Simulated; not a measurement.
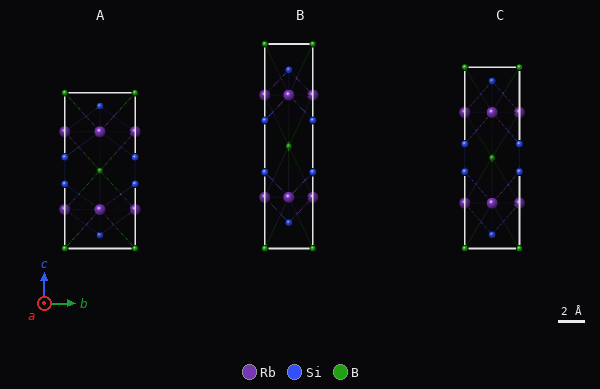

3 geometries from one relaxation of a crystal of Rb2Si2B (built on the ZnB2Ir2 type) (coarse preliminary run), in shuffled order. Style: ball-and-stick. Shown: the conventional cell (2 times the calculation's cell), along the a axis. Lengths and directions refer to the drawn axes.

Case: ZnB2Ir2 type (I4/mmm, No. 139).

Method: DFT PBE, scalar-relativistic, plane waves, PAW. Set-up: plane-wave cutoff 420 eV; k-point mesh 6 × 6 × 6; occupations gaussian; smearing width 0.1 eV; no spin polarisation; cell and atoms relaxed; force threshold 0.04 eV/Å; at most 70 steps.

Put them in the order of the run, from the start to the converged end.

Answer. B, C, A. They are steps 0, 7, 17, at +1632 meV per atom, +144 meV per atom relative to the last. The largest moves relative to the cell, 0.51 Å, are those of Si atoms. Rb and B stay in place. Cell: a = b 3.835 → 5.608 Å (+46.2 %), c 16.335 → 12.436 Å (−23.9 %). Volume +62.8 %. Some distances before and after: Si–Si 4.134 → 2.135 Å, Rb–Rb 2.712 → 3.965 Å, Rb–Si 2.783 → 3.468 Å, B–Rb 4.511 → 4.187 Å. New bonds form, among them: Si–Si (4.13 → 2.14 Å). Bond angles that change, for instance: Rb–Si–Rb 87.1° → 107.9°, Rb–Si–Rb 58.3° → 69.7°. The space group stays I4/mmm (No. 139). The energy falls by 1632 meV per atom in 15 accepted moves (17 points after the start). Largest force component: 4.9 eV/Å at the start, 0.021 eV/Å at the end. The pressure goes from 15.78 to 0.00 GPa. The SCF was repeated twice at an unchanged geometry on a basis and grid sized afresh for the cell, which shifted the energy by 25.4 meV per atom at most.

Cost: the PBE cell relaxation behind this (5 atoms in its input) needed 2 min on one thread of Arm Neoverse V1, with a peak memory of 0.45 GiB. The command was `dft run input.yaml --threads 1 --pin off --max-ram 2560MiB --backend cpu --events-out ev --progress --plain --runs-dir out`. The host was shared, so the time is rough. The program was a development build.
